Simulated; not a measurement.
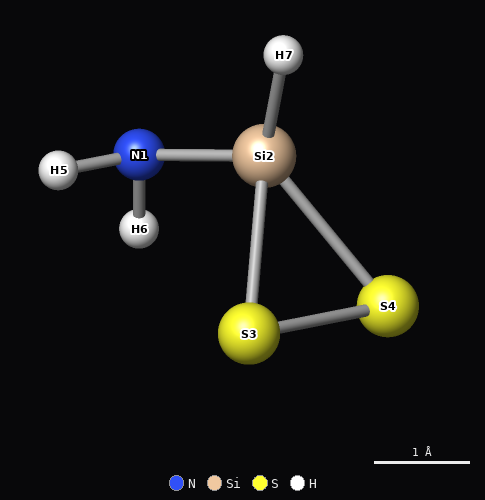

Starting structure of SiNH$_{3}$S$_{2}$. Style: ball-and-stick. Shown at a tilt.

The run prepares the start of a later molecular dynamics calculation, from a guessed geometry.

Method: RKS PBE0-D4/def2-SVP.

Input file:
```yaml
crystal:
  periodic: [false, false, false]
  atoms:
    - { symbol: "N", position_ang: [-0.7471, 0.8391, -0.463] }
    - { symbol: Si, position_ang: [0.5155, -0.1736, -0.4672] }
    - { symbol: S, position_ang: [0.5937, -0.8474, 1.5571] }
    - { symbol: S, position_ang: [0.0874, -2.122, 0.0969] }
    - { symbol: H, position_ang: [-0.6624, 1.5513, 0.2579] }
    - { symbol: H, position_ang: [-1.6173, 0.3643, -0.2018] }
    - { symbol: H, position_ang: [1.8914, 0.3204, -0.8257] }
basis:
  gaussian: { orbitals: def2-SVP }
hamiltonian:
  xc: pbe0
  dispersion: d4
relax:
  f_tol: 0.02
  max_steps: 40
scf:
  lower_state_search: "off"
```

Run as
```bash
dft run input.yaml --threads 1 --pin off --max-ram 2048MiB --backend cpu --events-out ev --progress --plain --runs-dir out
```

### Predict the outcome.

The atom that moves furthest after the best rigid fit is H5 (0.91 Å). Largest moves by element: H 0.91 Å, S 0.52 Å, Si 0.41 Å, N 0.18 Å. Among the contacts that change: S3–S4 2.003 → 2.209 Å, N1–Si2 1.619 → 1.697 Å, Si2–S4 2.073 → 2.107 Å, Si2–H7 1.505 → 1.480 Å. Among the angles between lasting bonds that change: N1–Si2–S3 102.9° → 122.7°, N1–Si2–H7 120.6° → 108.3°, H5–N1–H6 102.4° → 113.7°. Over 7 accepted moves (8 points after the start) the energy falls by 26.4 kcal/mol. Largest force component: 3.4 eV/Å at the start, 0.0097 eV/Å at the end. The line search rejected the trial step at point 7 of the run, counted from 0. The run took 9.3 s on 1 thread of AMD EPYC 9B45 (Zen 5), with other jobs on the host, peak memory 0.16 GiB.

Step by step:

```
step  E − E(0), kcal/mol  largest force component, eV/Å      note
   0                0.00                         3.4289          
   1              -18.99                         1.4328          
   2              -23.36                         0.7907          
   3              -24.86                         0.8637          
   4              -25.66                         0.3633          
   5              -26.09                         0.5353          
   6              -26.38                         0.0858          
   7              -26.37                         0.0807  rejected
   8              -26.39                         0.0097
```

The structure at the end:

```xyz
7

N    -0.8033    0.8448   -0.2895
Si    0.5180   -0.1950   -0.0606
S     0.8186   -1.2851    1.7279
S     0.2464   -2.2826   -0.1580
H    -0.6909    1.7936   -0.6231
H    -1.7330    0.6421    0.0578
H     1.7054    0.4143   -0.7003
```

After the run, drawn alike:

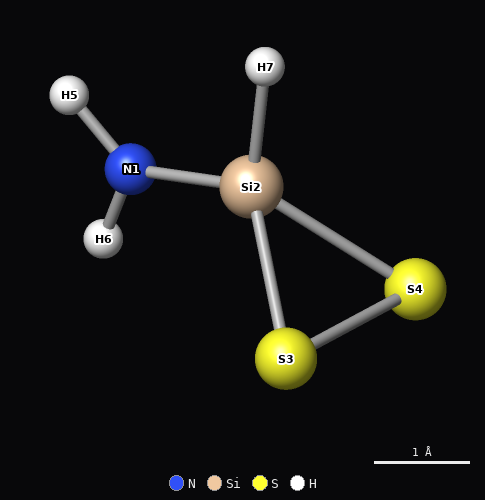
